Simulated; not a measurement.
# CH3Cl (SMILES CCl) at 3 levels

We compute a comparison of 3 runs (HF/STO-3G, B3LYP/6-31G*, MP2/6-31+G*) of CH3Cl. 

The calculation is run with an electronic-structure code.

2 further runs of the same task are left out: 1 that didn't finish, 1 set aside as unsound or not needed.

### 1 The molecule

The species is CH3Cl (5 atoms), meant as a singlet with charge 0. As SMILES, `CCl`. The shape is that of a PBE0-D4/def2-TZVP optimisation.

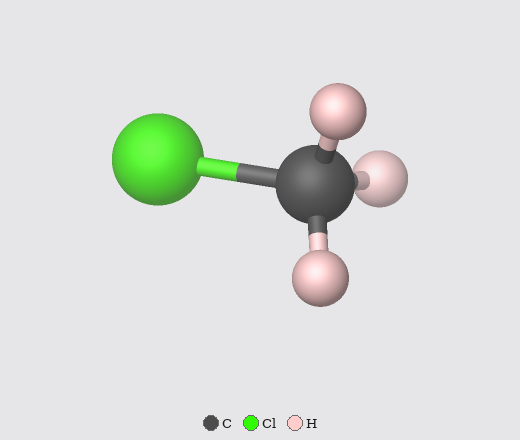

The structure, seen from a chosen angle (carbon dark grey, chlorine green, hydrogen pink).

### 2 Energy and forces at HF/STO-3G (run 1)

The input, molecule.yaml:

```yaml
basis:
  gaussian: {orbitals: STO-3G}
crystal:
  periodic: [false, false, false]
  atoms:
    - {symbol: C, position_ang: [-0.120900, 0.010000, 0.051300]}
    - {symbol: Cl, position_ang: [1.469400, -0.290800, -0.672500]}
    - {symbol: H, position_ang: [-0.284800, -0.715400, 0.844700]}
    - {symbol: H, position_ang: [-0.880000, -0.097100, -0.720100]}
    - {symbol: H, position_ang: [-0.133800, 1.019700, 0.455100]}
hamiltonian: {xc: hf}
accuracy: high
output: {forces: true, orbitals: {seedname: orbitals}}
```

On the command line:

```console
$ dft run molecule.yaml --threads 1 --pin off --max-ram 2610MiB --events-out events.jsonl --progress --plain --runs-dir runs
```

The log of the run:

```text
Warning: RAYON_NUM_THREADS=1 ignored (pool sized by the plan → 1); use --threads N
Functional definition: HF
  name "HF"
  exchange = exact_x
  correlation = 0
285 factors; integrals over basis functions are off by at most 1.9e-8 eV
mean field evaluation 1: about -13433.6633 eV, gradient 1.6e1 eV
mean field evaluation 2: about -13433.7447 eV, gradient 1.6e1 eV
mean field evaluation 4: about -13434.8687 eV, gradient 9.0e-1 eV
mean field evaluation 8: about -13434.8719 eV, gradient 2.5e-6 eV
mean field -13434.87191249 eV, -493.7224363007 hartree, gradient 7.4e-8 eV, S^2 0.000000; 0 other end points of the search recorded, 0 dependent functions left out
the calculation of the forces begins
reference -13434.87191249 eV, -493.7224363007 hartree; 13, 13 occupied and 4, 4 virtual orbitals, 285 factors
Total energy: -13434.87191249 eV, -493.7224363007 hartree
Atom 0 at    -0.120900     0.010000     0.051300 Å, force    -0.798924     0.154312     0.359619 eV/Å
Atom 1 at     1.469400    -0.290800    -0.672500 Å, force     1.050704    -0.199156    -0.478125 eV/Å
Atom 2 at    -0.284800    -0.715400     0.844700 Å, force    -0.086099     0.023100     0.032856 eV/Å
Atom 3 at    -0.880000    -0.097100    -0.720100 Å, force    -0.077853     0.017626     0.050077 eV/Å
Atom 4 at    -0.133800     1.019700     0.455100 Å, force    -0.087827     0.004118     0.035574 eV/Å
Dipole moment:    -0.421286     0.079692     0.191734 e Å
```

Run time: 0.1 s. Hardware: 1 thread of AMD EPYC 9B45 (Zen 5), shared host.

### 3 Energy and forces at B3LYP/6-31G(d) (Cartesian functions) (run 2)

Edit molecule.yaml of step 2 so:

```diff
@@ -1,3 +1 @@
-basis:
-  gaussian: {orbitals: STO-3G}
 crystal:
@@ -10,3 +8,7 @@
     - {symbol: H, position_ang: [-0.133800, 1.019700, 0.455100]}
-hamiltonian: {xc: hf}
+basis:
+  gaussian:
+    orbitals: "6-31G*"
+hamiltonian:
+  xc: {name: B3LYP}
 accuracy: high
```

On the command line:

```console
$ dft run molecule.yaml --threads 1 --pin off --max-ram 2610MiB --events-out events.jsonl --progress --plain --runs-dir runs
```

The log of the run:

```text
Warning: RAYON_NUM_THREADS=1 ignored (pool sized by the plan → 1); use --threads N
Functional definition: B3LYP
  name "B3LYP"
  parameter a0 = 0.2
  parameter ax = 0.72
  parameter ac = 0.81
  exchange = (1 - a0 - ax)*slater_x + ax*b88_x + a0*exact_x
  correlation = (1 - ac)*vwn_rpa_c + ac*lyp_c
841 factors; integrals over basis functions are off by at most 3.2e-9 eV
mean field evaluation 1: about -13606.8757 eV, gradient 2.7e1 eV
mean field evaluation 2: about -13606.2695 eV, gradient 3.1e1 eV
mean field evaluation 4: about -13608.6429 eV, gradient 4.6e-1 eV
mean field evaluation 8: about -13608.6363 eV, gradient 1.6e-2 eV
mean field evaluation 16: about -13608.6363 eV, gradient 5.3e-8 eV
mean field -13608.63633470 eV, -500.1081610351 hartree, gradient 6.4e-8 eV, S^2 0.000000; 0 other end points of the search recorded, 0 dependent functions left out
the calculation of the forces begins
reference -13608.63636217 eV, -500.1081620447 hartree; 13, 13 occupied and 27, 27 virtual orbitals, 841 factors
Total energy: -13608.63636217 eV, -500.1081620447 hartree
Atom 0 at    -0.120900     0.010000     0.051300 Å, force    -0.366690     0.071664     0.164047 eV/Å
Atom 1 at     1.469400    -0.290800    -0.672500 Å, force     0.598195    -0.113470    -0.272194 eV/Å
Atom 2 at    -0.284800    -0.715400     0.844700 Å, force    -0.064768    -0.054064     0.092593 eV/Å
Atom 3 at    -0.880000    -0.097100    -0.720100 Å, force    -0.114887     0.000236    -0.042313 eV/Å
Atom 4 at    -0.133800     1.019700     0.455100 Å, force    -0.051850     0.095633     0.057868 eV/Å
Dipole moment:    -0.375667     0.071066     0.170976 e Å
```

Run time: 0.86 s. Hardware: 1 thread of AMD EPYC 9B45 (Zen 5), shared host.

### 4 Energy and forces at MP2/6-31+G(d) (spherical functions) (run 3)

The input, input.yaml:

```yaml
crystal:
  periodic: [false, false, false]
  atoms:
    - symbol: C
      position_ang: [-0.120900, 0.010000, 0.051300]
    - symbol: Cl
      position_ang: [1.469400, -0.290800, -0.672500]
    - symbol: H
      position_ang: [-0.284800, -0.715400, 0.844700]
    - symbol: H
      position_ang: [-0.880000, -0.097100, -0.720100]
    - symbol: H
      position_ang: [-0.133800, 1.019700, 0.455100]
basis:
  gaussian:
    orbitals: 6-31+G_st_-spherical.json
correlation:
  method: mp2
  frozen_orbitals: {C: 1, Cl: 5, H: 0}
accuracy: high
output: {forces: true, orbitals: {seedname: orbitals}}
```

The basis set 6-31+G* is read from a file made from the Basis Set Exchange's data (not shown).

On the command line:

```console
$ dft run input.yaml --threads 1 --pin off --max-ram 2610MiB --events-out events.jsonl --progress --plain --runs-dir runs
```

The log of the run:

```text
Warning: RAYON_NUM_THREADS=1 ignored (pool sized by the plan → 1); use --threads N
Functional definition: HF
  name "HF"
  exchange = exact_x
  correlation = 0
966 factors; integrals over basis functions are off by at most 3.4e-9 eV
mean field evaluation 1: about -13580.4330 eV, gradient 1.3e1 eV
mean field evaluation 2: about -13580.4346 eV, gradient 1.3e1 eV
mean field evaluation 4: about -13580.9860 eV, gradient 7.3e-1 eV
mean field evaluation 8: about -13580.9880 eV, gradient 4.9e-4 eV
mean field -13580.98795773 eV, -499.0921019222 hartree, gradient 2.6e-8 eV, S^2 0.000000; 0 other end points of the search recorded, 0 dependent functions left out
6 core orbitals not correlated: weight in the atoms' cores, before any rotation towards them, 1.000 or more for the frozen orbitals, at most 0.000 for the correlated occupied ones
reference -13580.98795773 eV, -499.0921019222 hartree; 7, 7 occupied and 33, 33 virtual orbitals, 966 factors
second order -7.09619812 eV of doubles, -0.00000000 eV of singles
the calculation of the forces begins
Total energy: -13588.08415585 eV, -499.3528823933 hartree
Atom 0 at    -0.120900     0.010000     0.051300 Å, force    -0.022627     0.006659     0.007363 eV/Å
Atom 1 at     1.469400    -0.290800    -0.672500 Å, force     0.183331    -0.035009    -0.083375 eV/Å
Atom 2 at    -0.284800    -0.715400     0.844700 Å, force    -0.048519    -0.019670     0.049592 eV/Å
Atom 3 at    -0.880000    -0.097100    -0.720100 Å, force    -0.069094     0.004005    -0.007733 eV/Å
Atom 4 at    -0.133800     1.019700     0.455100 Å, force    -0.043091     0.044016     0.034153 eV/Å
Dipole moment:    -0.392411     0.074233     0.178595 e Å
```

Run time: 0.58 s. Hardware: 1 thread of AMD EPYC 9B45 (Zen 5), shared host.

### 5 All runs side by side

| run | level | Cartesian functions | frozen core orbitals | energy (Eh) | dipole moment (D) | HOMO energy (eV) | LUMO energy (eV) | wall time |
| --- | --- | --- | --- | --- | --- | --- | --- | --- |
| 1 | HF/STO-3G | no | – | -493.722436 | 2.26 | -10.38 | 10.35 | 0.1 s |
| 2 | B3LYP/6-31G* (Cartesian functions) | yes | – | -500.108162 | 2.01 | -8.05 | 0.98 | 0.86 s |
| 3 | MP2/6-31+G* (spherical functions) | no | 6 | -499.352882 | 2.10 | -11.87 | 2.15 | 0.58 s |

### 6 Results

| quantity | value |
| --- | --- |
| run 3: total energy | -499.35288 Eh |
| run 3: dipole moment (correlated density) | 2.10 D |
| run 3: HOMO energy (Hartree–Fock orbitals) | -11.87 eV |
| run 3: LUMO energy (Hartree–Fock orbitals) | 2.15 eV |
| run 3: HOMO–LUMO gap (Hartree–Fock orbitals) | 14.03 eV |
| run 3: correlation energy (6 core orbitals frozen) | -260.8 mEh |
| run 3: largest force on an atom | 0.204 eV/Å |

The dipole moment (its size) runs from 2.01 D (B3LYP/6-31G*) to 2.26 D (HF/STO-3G). The two ends differ in method and basis. In run 1 the basis is minimal, so the values are rough. All runs together took 1.5 s, the longest 0.86 s.
